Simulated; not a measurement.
# Structure: 1T-PdTe₂, 2 layers

1T-PdTe₂, 2 layers; a = 3.998 Å in the plane. Cell and atoms were relaxed with PBE with D3(BJ) dispersion.

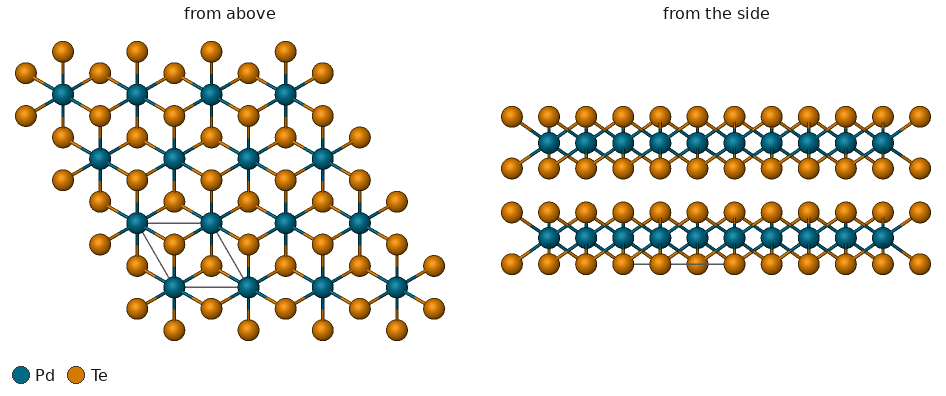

Two layers lie on one another. The gap between them, from the highest nuclei of one to the lowest of the next, measures 2.37 Å, and no bonds cross it. The closest atoms on its two sides are 3.31 Å apart. Around each Pd lie six Te, at the corners of a distorted octahedron, 2.69–2.71 Å away. Seen from above, the upper and lower neighbours of Pd show at different places, turned by about 60°, which tells the octahedron from a prism.

Run time: 3.1 min on 4 threads of Arm Neoverse N1, shared host (cell relaxation, PBE-D3(BJ), Te2Pd, 6 atoms, k-mesh 12×12×1, cutoff 420 eV).
